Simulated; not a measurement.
# Converging the field response of a BaS (001) film

Which settings does the induced dipole of a BaS (001) film need, and which can be cut?

Method: plane-wave DFT, PBE, built-in PAW, in the first sound run; inputs show where later runs differ.

## Step 1: The starting structure

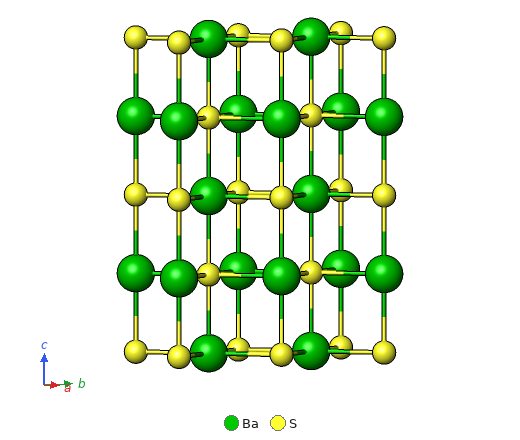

The starting structure, seen from the side, with the c axis up (barium green, sulfur yellow). 1×2×1 cells are drawn. Some periodic images of atoms are drawn too.

The cell holds 10 atoms: 5 Ba and 5 S. Its edges and angles: a = 4.518 Å, b = 4.518 Å, c = 30.780 Å, α = 90.0°, β = 90.0°, γ = 90.0°. It derives from BaS (rocksalt BaS). Vacuum lies along c.

## Step 2: Single point, setting first choice

The first choice: the default cutoff of 420 eV, a 6×6×1 mesh, 18 Å of vacuum, 0.1 V/Å and a tight threshold. Each later run changes one input against this one; other functionals and files bring their own cutoffs.

input.yaml reads:

```yaml
crystal:
  lattice:
    - [4.51841233, 0.0, 0.0]
    - [0.0, 4.51841233, 0.0]
    - [0.0, 0.0, 30.78]
  atoms:
    - { symbol: Ba, position: [0.5, 0.5, 0.2923976608] }
    - { symbol: S, position: [0.0, 0.0, 0.2923976608] }
    - { symbol: Ba, position: [0.0, 0.0, 0.3961988304] }
    - { symbol: S, position: [0.5, 0.5, 0.3961988304] }
    - { symbol: Ba, position: [0.5, 0.5, 0.5] }
    - { symbol: S, position: [0.0, 0.0, 0.5] }
    - { symbol: Ba, position: [0.0, 0.0, 0.6038011696] }
    - { symbol: S, position: [0.5, 0.5, 0.6038011696] }
    - { symbol: Ba, position: [0.5, 0.5, 0.7076023392] }
    - { symbol: S, position: [0.0, 0.0, 0.7076023392] }
kpoints:
  mp_grid: { grid: [6, 6, 1] }
hamiltonian:
  xc: pbe
scf:
  occupations: { method: fixed }
  convergence: { dr2_threshold: 1.0e-10 }
efield:
  axis: 3
  dipole_correction: true
  ramp_position: 0.97
  ramp_width: 0.06
  amplitude: 0.1
output:
  write_potential: true
  write_density: true
  volumetric_format: npy
```

Run with:

```sh
> dft run input.yaml --threads 4 --pin off --max-ram 6144MiB --backend cpu --events-out ev --progress --plain --runs-dir out
```

Numbers of over 12 decimals in the logs are rounded to 6 here.

The program printed:

```text
Engine: dft, x86_64-unknown-linux-gnu
Pseudopotentials: kind: paw
Pseudopotential: Ba, paw, valence charge 10, recommended cutoff 420 eV (normal), Ba.paw
Pseudopotential: S, paw, valence charge 6, recommended cutoff 420 eV (normal), S.paw
Functional definition: PBE
  parameter kappa = 0.804
  parameter beta = 0.066725
  exchange = pbe_x(kappa = kappa, mu = beta*pi^2/3)
  correlation = pbe_c(beta = beta)
Crystal: 10 atoms, lattice volume = 628.406 Å³
Basis set: ecut = 420 eV, 12359 PW (Γ)
Bands: 50, of which v1, the nominal top of the filled ones, is band 40 counted from 1 (39 counted from 0)
Symmetry: 8 space group operations
k-points: 10 of 36
Non-local potential: Ba, projectors of the file, l = 0: 3, l = 1: 2, l = 2: 2, l = 3: 2
Non-local potential: S, projectors of the file, l = 0: 2, l = 1: 2, l = 2: 2
PAW form: soft (Blöchl's): semilocal exchange-correlation on the pseudo side does not see the compensation charge
PAW one-centre angular grid: Ba, 194 points (default); XC on 64 Gauss nodes
PAW one-centre angular grid: S, 110 points (default); XC on 64 Gauss nodes
Initial density: superposition of atomic densities (neutral atoms: chi_scale 0, normalization atom, screened)
Initial wavefunctions: pseudopotential atomic-orbital guess
Functional: x = pbe(κ = 0.804, μ = 0.219515), c = pbe(β = 0.066725)
SCF iter   1: F=—  HF=-34282.010976 eV  |F-HF|=—  |Δ(HF+E_count)|=         —  Δρ=2.57e-2  dr2=1.24e1  ethr=3.10e-3  p=0.186 e·Å  D=5.36e-2 V/Å  ΔV_dip=-1.65 eV  dr2_dipole=4.17e-3  V_vac-E_F(+/−)=9.65/8.48 eV  ⟨swp⟩=8.3  Hψ=2343  notcnv=0  defer=73
efield: sawtooth ramp at fractional position 0.9700 (set: `efield.ramp_position`, or a place that a band, a saddle search or an elastic batch's reference lends), width 0.0600; the density the first Hamiltonian is built on has a dipole p = 0.186 e·Å; the dipole correction subtracts the counter field D = 5.36e-2 V/Å, which shifts the + side's vacuum level by -1.65 eV against the − side's; the planar-averaged density in the ramp window peaks in size at 6.0e-8 e/Å³
preconditioner: auto → Resta (q_TF=auto, 1.935 Å⁻¹)  ε∞=2.1  [insulator: Δε(μ)=2.956 eV  Ē_g=11.619 eV  n_scr=70 (ndim 8)  ℏωp=12.4 eV  f_vac=0.414  ε∞_Penn≈2.1  vacuum switching on, ρ_ref=9.8e-3 e/Å³]
SCF iter   2: F=—  HF=-34278.500310 eV  |F-HF|=—  |Δ(HF+E_count)|=    3.51e0  Δρ=9.63e-3  dr2=8.87e-1  ethr=3.10e-3  p=0.142 e·Å  D=4.09e-2 V/Å  ΔV_dip=-1.26 eV  dr2_dipole=3.41e-4  V_vac-E_F(+/−)=6.50/4.94 eV  ⟨swp⟩=5.3  Hψ=1298  notcnv=0  defer=73  κ⁻¹=1.0e0(r=1)
SCF iter   3: F=—  HF=-34278.473099 eV  |F-HF|=—  |Δ(HF+E_count)|=   2.72e-2  Δρ=5.32e-3  dr2=2.54e-1  ethr=1.11e-3  p=0.155 e·Å  D=4.45e-2 V/Å  ΔV_dip=-1.37 eV  dr2_dipole=1.07e-4  V_vac-E_F(+/−)=5.62/4.16 eV  ⟨swp⟩=2.2  Hψ=538  notcnv=0  defer=76  κ⁻¹=1.8e-2(r=2)
SCF iter   4: F=—  HF=-34278.526592 eV  |F-HF|=—  |Δ(HF+E_count)|=   5.35e-2  Δρ=8.91e-4  dr2=6.13e-3  ethr=3.17e-4  p=0.142 e·Å  D=4.08e-2 V/Å  ΔV_dip=-1.26 eV  dr2_dipole=1.95e-4  V_vac-E_F(+/−)=4.82/3.25 eV  ⟨swp⟩=4.1  Hψ=762  notcnv=0  defer=78  κ⁻¹=1.2e-3(r=3)
SCF iter   5: F=—  HF=-34278.532680 eV  |F-HF|=—  |Δ(HF+E_count)|=   6.09e-3  Δρ=4.72e-4  dr2=1.19e-3  ethr=7.66e-6  p=0.151 e·Å  D=4.35e-2 V/Å  ΔV_dip=-1.34 eV  dr2_dipole=2.15e-5  V_vac-E_F(+/−)=4.76/3.28 eV  ⟨swp⟩=5.0  Hψ=826  notcnv=0  defer=81  κ⁻¹=2.0e-4(r=4)
SCF iter   6: F=—  HF=-34278.534477 eV  |F-HF|=—  |Δ(HF+E_count)|=   1.80e-3  Δρ=1.34e-4  dr2=1.08e-4  ethr=1.48e-6  p=0.149 e·Å  D=4.28e-2 V/Å  ΔV_dip=-1.32 eV  dr2_dipole=3.13e-6  V_vac-E_F(+/−)=4.78/3.27 eV  ⟨swp⟩=3.8  Hψ=872  notcnv=0  defer=80  κ⁻¹=3.1e-5(r=5)
SCF iter   7: F=—  HF=-34278.534715 eV  |F-HF|=—  |Δ(HF+E_count)|=   2.38e-4  Δρ=4.25e-5  dr2=1.07e-5  ethr=1.35e-7  p=0.150 e·Å  D=4.31e-2 V/Å  ΔV_dip=-1.33 eV  dr2_dipole=1.52e-7  V_vac-E_F(+/−)=4.78/3.29 eV  ⟨swp⟩=2.0  Hψ=838  notcnv=0  defer=80  κ⁻¹=1.4e-6(r=6)
SCF iter   8: F=—  HF=-34278.534743 eV  |F-HF|=—  |Δ(HF+E_count)|=   2.83e-5  Δρ=1.52e-5  dr2=1.39e-6  ethr=1.34e-8  p=0.149 e·Å  D=4.30e-2 V/Å  ΔV_dip=-1.32 eV  dr2_dipole=1.37e-8  V_vac-E_F(+/−)=4.78/3.29 eV  ⟨swp⟩=2.7  Hψ=850  notcnv=0  defer=77  κ⁻¹=3.2e-7(r=7)
SCF iter   9: F=—  HF=-34278.534979 eV  |F-HF|=—  |Δ(HF+E_count)|=   2.36e-4  Δρ=4.41e-6  dr2=1.28e-7  ethr=1.74e-9  p=0.149 e·Å  D=4.30e-2 V/Å  ΔV_dip=-1.32 eV  dr2_dipole=1.75e-10  V_vac-E_F(+/−)=4.78/3.29 eV  ⟨swp⟩=2.0  Hψ=840  notcnv=0  defer=74  κ⁻¹=8.8e-9(r=8)
SCF iter  10: F=—  HF=-34278.534979 eV  |F-HF|=—  |Δ(HF+E_count)|=   1.92e-7  Δρ=1.71e-6  dr2=3.66e-8  ethr=1.60e-10  p=0.149 e·Å  D=4.30e-2 V/Å  ΔV_dip=-1.32 eV  dr2_dipole=1.28e-10  V_vac-E_F(+/−)=4.78/3.29 eV  ⟨swp⟩=2.0  Hψ=807  notcnv=0  defer=74  κ⁻¹=2.1e-7(r=8)
SCF iter  11: F=—  HF=-34278.534979 eV  |F-HF|=—  |Δ(HF+E_count)|=   4.83e-9  Δρ=4.31e-7  dr2=1.49e-9  ethr=4.57e-11  p=0.149 e·Å  D=4.30e-2 V/Å  ΔV_dip=-1.32 eV  dr2_dipole=5.01e-12  V_vac-E_F(+/−)=4.78/3.29 eV  ⟨swp⟩=2.0  Hψ=631  notcnv=0  defer=74  κ⁻¹=3.0e-8(r=8)
SCF iter  12: F=—  HF=-34278.534979 eV  |F-HF|=—  |Δ(HF+E_count)|=   1.46e-9  Δρ=1.91e-7  dr2=1.66e-10  ethr=1.86e-12  p=0.149 e·Å  D=4.30e-2 V/Å  ΔV_dip=-1.32 eV  dr2_dipole=3.39e-13  V_vac-E_F(+/−)=4.78/3.29 eV  ⟨swp⟩=2.2  Hψ=751  notcnv=0  defer=74  κ⁻¹=9.9e-8(r=8)
SCF iter  13: F=-34278.534979 eV  HF=-34278.534979 eV  |F-HF|=2.91e-11  |Δ(HF+E_count)|=  3.78e-10  Δρ=7.67e-8  dr2=2.64e-11  ethr=1.00e-12  p=0.149 e·Å  D=4.30e-2 V/Å  ΔV_dip=-1.32 eV  dr2_dipole=2.30e-14  V_vac-E_F(+/−)=4.78/3.29 eV  ⟨swp⟩=23.4  Hψ=3072  notcnv=0
SCF 1 converged in 13 iterations: F = -34278.534979 eV  dr2 = 2.64e-11
  greatest PAW one-centre occupation: 0.955 electrons in one spin orbital (limit 2), on the Ba atom at site 6 (counted from 0), in its partial waves of l = 0
WARN: The output density's exchange-correlation potential varies sharply where the density is thin. Do not read a vacuum level from v_tot or v_xc, or from such a field of the output density. On a cell that repeats whose density bears no net charge and no dipole along the vacuum's axis use v_es (v_loc + v_h of the components); under efield.dipole_correction with no amplitude use v_es + v_field, which holds any externa [...]
SCF converged after 13 iterations
Stability not checked: this state was not tested for a lower state beside it, because the mixer in use, unlike msr1, does not test its closes by its own steps (another_mixer; see scf.mixing.algorithm and scf.lower_state_search)
Free energy (F): -34278.534979 eV
Harris-Foulkes:  -34278.534979 eV  (|F-HF|=2.91e-11)
Internal energy: -34278.534979 eV  (E = F + TS)
E sigma→0 (E₀):  -34278.534979 eV
Fermi energy:    1.191409 eV
Dipole field:    D = 0.043030 V/Å  (p = 0.149434 e·Å, saw-weighted, corrected)
Work function:   not extracted (applied field tilts the vacuum); planar V_es + V_field profile in the machine report
Levels:          The Fermi level and band energies are counted from a zero that moves with the ramp; work functions are not
--- Per-component energies (eV) ---
  E_band       = -645.979165
  E_kinetic    = 1378.778100
  E_local      = -36728.362222  (includes V_loc(G=0)·N_el)
  E_nonlocal   = 425.630058
  E_hartree    = 17801.883117
  E_xc         = -1331.654097
  E_vxc        = -1122.393691  (∫ρ·V_xc dr)
  E_paw        = -29130.390885  (= ΣΔE_a)
  E_vpaw       = -203.389200  (= ΣTr[D̂ρ^β])
  E_aug_tail   = -0.000000  (compensation charges beyond the density's cutoff)
  E_efield     = -0.011728  (sawtooth field / dipole correction)
  E_vefield    = -0.008513  (∫n·V_field dr)
  E_ewald      = 13305.592679
  E_smearing   = -0.000000  (= −TS)
  E_closure    = 0.000000  (closes the sum)
  Σ components = -34278.534979   (vs F -34278.534979, Δ=0.00e0)
--- Band table (eV; the first three rows and the last of 10) ---
  k-point 0: bands = [... 36 lower, 0.9423, 0.9423, 1.1914, 1.1914, 3.1823, 3.4499, 3.8060, 3.8540, ... 6 higher]
  k-point 1: bands = [... 36 lower, 0.6686, 0.7195, 0.8326, 0.9200, 3.7202, 3.9658, 4.0668, 4.2914, ... 6 higher]
  k-point 2: bands = [... 36 lower, 0.3361, 0.4570, 0.4755, 0.7250, 4.5621, 4.9634, 5.0170, 5.1496, ... 6 higher]
  k-point 9: bands = [... 36 lower, 0.7295, 0.9465, 0.9465, 1.0055, 3.3604, 3.3604, 4.0322, 4.0322, ... 6 higher]
```

Elapsed: 9.3 s, on 4 threads of Intel Xeon Platinum 8559C (Emerald Rapids), shared host; peak memory 1.2 GiB.

In the SCF lines HF is the Harris–Foulkes energy and dr2 the Hartree energy of the density residual, in eV; the loop may stop once dr2 is under the threshold and the program's other checks hold. Hψ counts applications of the Hamiltonian.

This step gave:

```
gap on the k-mesh                       : 1.991 eV
dipole along the normal                 : 0.1494 e·Å
equivalent conductor thickness p/(ε₀AE) : 13.24 Å
```

Running mean over 3.195 Å of the planar mean, with the applied field; the ramp of the sawtooth is left out. Electron's electrostatic potential energy less the highest filled level against z:

```tsv
z (Å)	electron's electrostatic potential energy less the highest filled level (eV)
4	3.59
6	3.66
8	-1.42
10	-2.31
12	-2.30
14	-2.29
16	-2.26
18	-2.20
20	-2.11
22	-2.02
24	3.27
26	4.46
```

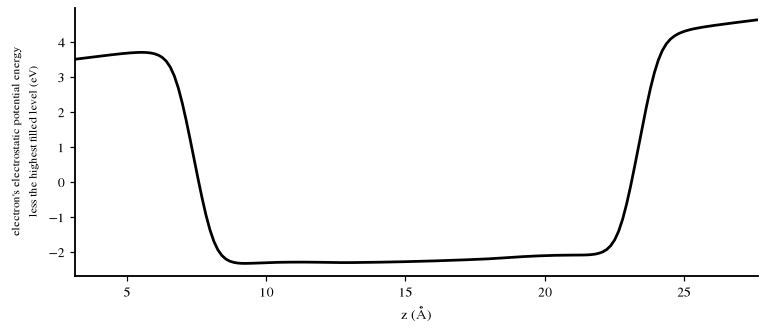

Electron's electrostatic potential energy less the highest filled level, plotted against z.

The dipole corresponds to a conductor 13.245 Å thick.

## Step 3: Single point, box 30.8 Å

input.yaml: that of step 2 with these lines changed.

```diff
@@ -29,2 +29,4 @@
   amplitude: 0.1
+basis:
+  ecutwfc: "250 eV"
 output:
```

The program printed:

```text
Warning: basis.ecutwfc = 250 eV is below the records' recommended 420 eV, and the density's cutoff is lower with it unless basis.ecutrho_ratio is high enough to keep the records' density cutoff: compare with a run at a higher cutoff
[...]
Crystal: 10 atoms, lattice volume = 628.406 Å³
Basis set: ecut = 250 eV, 5619 PW (Γ)
[...]
k-point 0: bands = [... 36 lower, 0.9467, 0.9467, 1.1962, 1.1962, 3.1888, 3.4576, 3.8153, 3.8564, ... 6 higher]
  k-point 1: bands = [... 36 lower, 0.6713, 0.7227, 0.8354, 0.9231, 3.7286, 3.9755, 4.0688, 4.3028, ... 6 higher]
  k-point 2: bands = [... 36 lower, 0.3364, 0.4581, 0.4774, 0.7264, 4.5647, 4.9726, 5.0304, 5.1593, ... 6 higher]
  k-point 9: bands = [... 36 lower, 0.7303, 0.9477, 0.9477, 1.0079, 3.3672, 3.3672, 4.0413, 4.0413, ... 6 higher]
[key lines of the parts left out:]
SCF converged after 13 iterations
Free energy (F): -34277.758116 eV
Fermi energy:    1.196194 eV
Dipole field:    D = 0.043014 V/Å  (p = 0.149377 e·Å, saw-weighted, corrected)
```

It took 3 s on 4 threads; peak memory 0.75 GiB.

The dipole corresponds to a conductor 13.240 Å thick, -0.04 % from the first choice, at 0.37 times its CPU time.

## Step 4: Run, box 30.8 Å

input.yaml: that of step 3 with these lines changed.

```diff
@@ -30,3 +30,3 @@
 basis:
-  ecutwfc: "250 eV"
+  ecutwfc: "330 eV"
 output:
```

The program printed:

```text
[...]
Crystal: 10 atoms, lattice volume = 628.406 Å³
Basis set: ecut = 330 eV, 8563 PW (Γ)
Bands: 50, of which v1, the nominal top of the filled ones, is band 40 counted from 1 (39 counted from 0)
Symmetry: 8 space group operations
k-points: 10 of 36
[...]
k-point 0: bands = [... 36 lower, 0.9424, 0.9424, 1.1916, 1.1916, 3.1831, 3.4507, 3.8068, 3.8538, ... 6 higher]
  k-point 1: bands = [... 36 lower, 0.6687, 0.7196, 0.8328, 0.9201, 3.7210, 3.9667, 4.0667, 4.2924, ... 6 higher]
  k-point 2: bands = [... 36 lower, 0.3361, 0.4571, 0.4756, 0.7251, 4.5623, 4.9644, 5.0182, 5.1505, ... 6 higher]
  k-point 9: bands = [... 36 lower, 0.7296, 0.9467, 0.9467, 1.0058, 3.3612, 3.3612, 4.0330, 4.0330, ... 6 higher]
[key lines of the parts left out:]
SCF converged after 13 iterations
Free energy (F): -34278.509602 eV
Fermi energy:    1.191563 eV
Dipole field:    D = 0.043030 V/Å  (p = 0.149435 e·Å, saw-weighted, corrected)
```

Wall time 4.8 s (4 threads); peak memory 0.92 GiB; 18 s of CPU time.

The dipole corresponds to a conductor 13.245 Å thick, +0.00 % from the first choice, at 0.60 times its CPU time.

## Step 5: Single point, box 30.8 Å (run 2)

input.yaml: that of step 4 with these lines changed.

```diff
@@ -30,3 +30,3 @@
 basis:
-  ecutwfc: "330 eV"
+  ecutwfc: "600 eV"
 output:
```

The program printed:

```text
[...]
Crystal: 10 atoms, lattice volume = 628.406 Å³
Basis set: ecut = 600 eV, 20847 PW (Γ)
Bands: 50, of which v1, the nominal top of the filled ones, is band 40 counted from 1 (39 counted from 0)
Symmetry: 8 space group operations
k-points: 10 of 36
[...]
k-point 0: bands = [... 36 lower, 0.9422, 0.9422, 1.1913, 1.1913, 3.1822, 3.4498, 3.8059, 3.8528, ... 6 higher]
  k-point 1: bands = [... 36 lower, 0.6685, 0.7194, 0.8326, 0.9199, 3.7200, 3.9656, 4.0656, 4.2913, ... 6 higher]
  k-point 2: bands = [... 36 lower, 0.3360, 0.4569, 0.4754, 0.7249, 4.5610, 4.9630, 5.0169, 5.1491, ... 6 higher]
  k-point 9: bands = [... 36 lower, 0.7294, 0.9464, 0.9464, 1.0055, 3.3603, 3.3603, 4.0321, 4.0321, ... 6 higher]
[key lines of the parts left out:]
SCF converged after 13 iterations
Free energy (F): -34278.536358 eV
Fermi energy:    1.191322 eV
Dipole field:    D = 0.043033 V/Å  (p = 0.149444 e·Å, saw-weighted, corrected)
```

It took 12 s on 4 threads; peak memory 1.7 GiB.

The dipole corresponds to a conductor 13.245 Å thick, +0.01 % from the first choice, at 1.6 times its CPU time.

## Step 6: Run, box 30.8 Å (run 2)

input.yaml: that of step 5 with these lines changed.

```diff
@@ -17,3 +17,3 @@
 kpoints:
-  mp_grid: { grid: [6, 6, 1] }
+  mp_grid: { grid: [1, 1, 1] }
 hamiltonian:
@@ -29,4 +29,2 @@
   amplitude: 0.1
-basis:
-  ecutwfc: "600 eV"
 output:
```

The program printed:

```text
[...]
Crystal: 10 atoms, lattice volume = 628.406 Å³
Basis set: ecut = 420 eV, 12359 PW (Γ)
Bands: 50, of which v1, the nominal top of the filled ones, is band 40 counted from 1 (39 counted from 0)
Symmetry: 8 space group operations
k-points: 1
[...]
Internal energy: -34264.447073 eV  (E = F + TS)
E sigma→0 (E₀):  -34264.447073 eV
Fermi energy:    1.581791 eV
Dipole field:    D = 0.048035 V/Å  (p = 0.166816 e·Å, saw-weighted, corrected)
Work function:   not extracted (applied field tilts the vacuum); planar V_es + V_field profile in the machine report
[...]
--- Band table (eV) ---
  k-point 0: bands = [... 36 lower, 1.3920, 1.3920, 1.5818, 1.5818, 3.0422, 3.3398, 3.7004, 3.9230, ... 6 higher]
[key lines of the parts left out:]
SCF converged after 13 iterations
Free energy (F): -34264.447073 eV
```

The job ended after 0.98 s (4 threads; peak memory 0.58 GiB).

The dipole corresponds to a conductor 14.785 Å thick, +11.63 % from the first choice, at 0.096 times its CPU time.

## Step 7: Run, box 30.8 Å (run 3)

input.yaml: that of step 6 with these lines changed.

```diff
@@ -17,3 +17,3 @@
 kpoints:
-  mp_grid: { grid: [1, 1, 1] }
+  mp_grid: { grid: [2, 2, 1] }
 hamiltonian:
```

The program printed:

```text
[...]
Crystal: 10 atoms, lattice volume = 628.406 Å³
Basis set: ecut = 420 eV, 12359 PW (Γ)
Bands: 50, of which v1, the nominal top of the filled ones, is band 40 counted from 1 (39 counted from 0)
Symmetry: 8 space group operations
k-points: 3 of 4
[...]
Work function:   not extracted (applied field tilts the vacuum); planar V_es + V_field profile in the machine report
[...]
--- Band table (eV) ---
  k-point 0: bands = [... 36 lower, 1.0195, 1.0195, 1.2546, 1.2546, 3.1952, 3.4591, 3.8127, 3.8619, ... 6 higher]
  k-point 1: bands = [... 36 lower, 0.3371, 0.3416, 0.4722, 0.7275, 5.0333, 5.3997, 5.4734, 5.6393, ... 6 higher]
  k-point 2: bands = [... 36 lower, 0.7956, 1.0035, 1.0035, 1.0684, 3.3643, 3.3643, 4.0342, 4.0342, ... 6 higher]
[key lines of the parts left out:]
SCF converged after 13 iterations
Free energy (F): -34277.878719 eV
Fermi energy:    1.254615 eV
Dipole field:    D = 0.043651 V/Å  (p = 0.151590 e·Å, saw-weighted, corrected)
```

It took 1.8 s on 4 threads; peak memory 0.95 GiB; 6.1 s of CPU time.

The dipole corresponds to a conductor 13.436 Å thick, +1.44 % from the first choice, at 0.20 times its CPU time.

## Step 8: Run, box 30.8 Å (run 4)

input.yaml: that of step 7 with these lines changed.

```diff
@@ -17,3 +17,3 @@
 kpoints:
-  mp_grid: { grid: [2, 2, 1] }
+  mp_grid: { grid: [3, 3, 1] }
 hamiltonian:
```

The program printed:

```text
[...]
Crystal: 10 atoms, lattice volume = 628.406 Å³
Basis set: ecut = 420 eV, 12359 PW (Γ)
Bands: 50, of which v1, the nominal top of the filled ones, is band 40 counted from 1 (39 counted from 0)
Symmetry: 8 space group operations
k-points: 3 of 9
[...]
Work function:   not extracted (applied field tilts the vacuum); planar V_es + V_field profile in the machine report
[...]
--- Band table (eV) ---
  k-point 0: bands = [... 36 lower, 0.9530, 0.9530, 1.2007, 1.2007, 3.1841, 3.4514, 3.8073, 3.8553, ... 6 higher]
  k-point 1: bands = [... 36 lower, 0.3428, 0.4650, 0.4834, 0.7322, 4.5627, 4.9629, 5.0193, 5.1500, ... 6 higher]
  k-point 2: bands = [... 36 lower, 0.6094, 0.7161, 0.8719, 0.9348, 3.6588, 4.3106, 4.3273, 4.8136, ... 6 higher]
[key lines of the parts left out:]
SCF converged after 13 iterations
Free energy (F): -34278.469748 eV
Fermi energy:    1.200686 eV
Dipole field:    D = 0.043093 V/Å  (p = 0.149653 e·Å, saw-weighted, corrected)
```

The job ended after 2.7 s (4 threads; peak memory 0.84 GiB).

The dipole corresponds to a conductor 13.264 Å thick, +0.15 % from the first choice, at 0.32 times its CPU time.

## Step 9: Single point, box 30.8 Å (run 3)

input.yaml: that of step 8 with these lines changed.

```diff
@@ -17,3 +17,3 @@
 kpoints:
-  mp_grid: { grid: [3, 3, 1] }
+  mp_grid: { grid: [12, 12, 1] }
 hamiltonian:
```

The program printed:

```text
[...]
Crystal: 10 atoms, lattice volume = 628.406 Å³
Basis set: ecut = 420 eV, 12359 PW (Γ)
Bands: 50, of which v1, the nominal top of the filled ones, is band 40 counted from 1 (39 counted from 0)
Symmetry: 8 space group operations
k-points: 28 of 144
[...]
k-point 0: bands = [... 36 lower, 0.9422, 0.9422, 1.1913, 1.1913, 3.1823, 3.4499, 3.8060, 3.8540, ... 6 higher]
  k-point 1: bands = [... 36 lower, 0.8487, 0.8641, 1.0567, 1.1140, 3.3274, 3.5896, 3.9108, 3.9394, ... 6 higher]
  k-point 2: bands = [... 36 lower, 0.6684, 0.7194, 0.8325, 0.9199, 3.7201, 3.9658, 4.0668, 4.2914, ... 6 higher]
  k-point 27: bands = [... 36 lower, 0.7293, 0.9464, 0.9464, 1.0054, 3.3604, 3.3604, 4.0322, 4.0322, ... 6 higher]
[key lines of the parts left out:]
SCF converged after 13 iterations
Free energy (F): -34278.535289 eV
Fermi energy:    1.191266 eV
Dipole field:    D = 0.043030 V/Å  (p = 0.149433 e·Å, saw-weighted, corrected)
```

Run time: 21 s. Hardware: 4 threads; peak memory 1.7 GiB; 80 s of CPU time.

The dipole corresponds to a conductor 13.244 Å thick, -0.00 % from the first choice, at 2.6 times its CPU time.

[end of part 1 of 3]

[Logs are printed without paths, hosts, clocks, repeated set-up lines and the standing remarks that a program may print on its own settings, such as how far it seeks lower states.]

[Hosts, paths, dates, database ids (printed as entryN), source tags and the programs' standing remarks are cut or masked in the printed files.]

[Maps of the electrostatic potential energy from the program leave out the sawtooth potential of an applied field or a dipole correction, so their vacuum need not be flat; planar profiles and work functions include it.]
